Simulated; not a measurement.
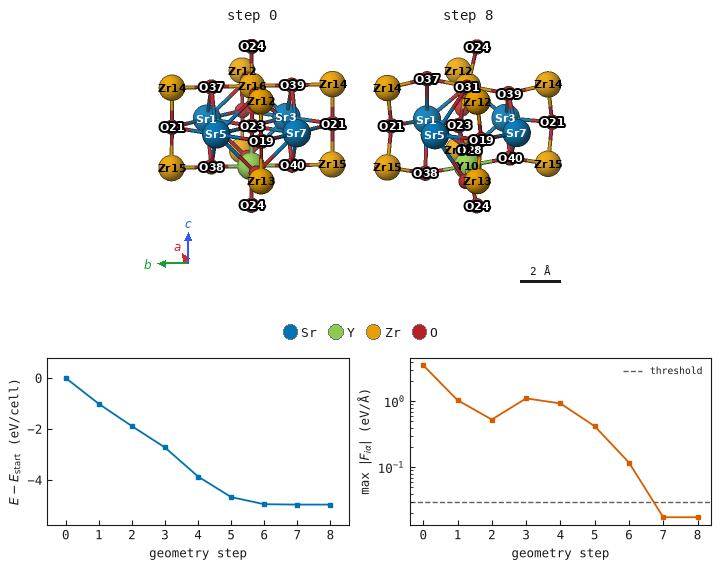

First and last geometry of a relaxation of a defect cell of composition Sr$_{8}$Y$_{2}$Zr$_{6}$O$_{24}$, with the history of the run. The picture is a ball-and-stick view of the atoms within 5.0 Å of the atom that moves most (axes of the cell of the calculation), seen from a free direction.

These are results of DFT, PBEsol, PAW, plane waves, not measurements.

Input
```yaml
crystal:
  lattice:
    - [8.260000, 0.000000, 0.000000]
    - [0.000000, 8.260000, 0.000000]
    - [0.000000, 0.000000, 8.260000]
  atoms:
    - { symbol: Sr, position: [0.003907, 0.999052, 0.001561] }
    - { symbol: Sr, position: [0.000049, 0.005712, 0.500594] }
    - { symbol: Sr, position: [0.001365, 0.504916, 0.001010] }
    - { symbol: Sr, position: [0.004337, 0.500316, 0.498901] }
    - { symbol: Sr, position: [0.495581, 0.000880, 0.001697] }
    - { symbol: Sr, position: [0.497580, 0.000588, 0.500672] }
    - { symbol: Sr, position: [0.501351, 0.500268, 0.997034] }
    - { symbol: Sr, position: [0.498843, 0.498075, 0.500028] }
    - { symbol: Y, position: [0.254039, 0.250403, 0.257412] }
    - { symbol: Y, position: [0.753676, 0.754253, 0.745807] }
    - { symbol: Zr, position: [0.255877, 0.254474, 0.750534] }
    - { symbol: Zr, position: [0.250999, 0.752975, 0.251516] }
    - { symbol: Zr, position: [0.256083, 0.750544, 0.747796] }
    - { symbol: Zr, position: [0.746852, 0.247848, 0.252325] }
    - { symbol: Zr, position: [0.747862, 0.250087, 0.746160] }
    - { symbol: Zr, position: [0.745142, 0.750638, 0.253908] }
    - { symbol: O, position: [0.248537, 0.250227, 0.998218] }
    - { symbol: O, position: [0.250906, 0.247203, 0.501114] }
    - { symbol: O, position: [0.251881, 0.749756, 0.999608] }
    - { symbol: O, position: [0.247442, 0.753078, 0.501783] }
    - { symbol: O, position: [0.750168, 0.247455, 0.002821] }
    - { symbol: O, position: [0.746741, 0.256198, 0.500160] }
    - { symbol: O, position: [0.750813, 0.748703, 0.998974] }
    - { symbol: O, position: [0.748384, 0.751537, 0.500785] }
    - { symbol: O, position: [0.998485, 0.246926, 0.249011] }
    - { symbol: O, position: [0.000009, 0.250726, 0.752397] }
    - { symbol: O, position: [0.996160, 0.746071, 0.245967] }
    - { symbol: O, position: [0.999030, 0.748600, 0.752521] }
    - { symbol: O, position: [0.498273, 0.243888, 0.252292] }
    - { symbol: O, position: [0.497925, 0.246488, 0.751388] }
    - { symbol: O, position: [0.501235, 0.749444, 0.246654] }
    - { symbol: O, position: [0.500806, 0.751188, 0.751485] }
    - { symbol: O, position: [0.246988, 0.999975, 0.247510] }
    - { symbol: O, position: [0.247654, 0.002559, 0.748764] }
    - { symbol: O, position: [0.250734, 0.500378, 0.249335] }
    - { symbol: O, position: [0.253370, 0.500974, 0.744409] }
    - { symbol: O, position: [0.747739, 0.002030, 0.251036] }
    - { symbol: O, position: [0.756258, 0.001509, 0.746720] }
    - { symbol: O, position: [0.748866, 0.500862, 0.250575] }
    - { symbol: O, position: [0.751448, 0.498929, 0.746802] }
  symmetry: { detect: false }
kpoints:
  mp_grid: { grid: [1, 1, 1], shift: [0.25, 0.25, 0.25] }
hamiltonian:
  xc: pbesol
scf:
  occupations: { method: fermi_dirac, width: 0.01 }
relax:
  f_tol: 0.03
  max_steps: 80
  escape_saddle: false
  adjacent_minimum: "off"
output:
  forces: true
  eigenvalues: true
  populations: true
```

Command:
```bash
dft run in.yaml --threads 7 --pin off --max-ram 13300MiB --runs-dir r --events-out ev --progress --plain
```

Read the history and describe the run.

It converged. The largest moves, 0.58 Å, are those of O23 and O24. O23 goes roughly along [−1 2 0]. By element the largest moves are O 0.58 Å, Sr 0.24 Å, Y 0.07 Å, Zr 0.06 Å. The cell stays as it was. Among the contacts that change: Sr7–O32 2.900 → 3.583 Å, Sr7–O31 2.913 → 3.509 Å, Sr5–O37 2.929 → 3.518 Å, Sr5–O38 3.012 → 3.578 Å. Among the angles between lasting bonds that change: Y10–O23–Zr16 178.2° → 150.0°, Zr14–O21–Zr15 178.6° → 151.8°, Zr12–O19–Zr13 178.8° → 152.7°. The energy falls by 4.962 eV per cell of the calculation in 8 geometry steps. Largest force component: 3.5 eV/Å at the start, 0.018 eV/Å at the end.

Limits of the set-up: the periodic images lie only 8.3 Å apart, so the values are limited by the cell's size.

Timing: the PBEsol relaxation behind this (40 atoms in its input) took 38 s of wall time on 7 threads of Arm Neoverse V2. The host was shared, and the program was a development build.
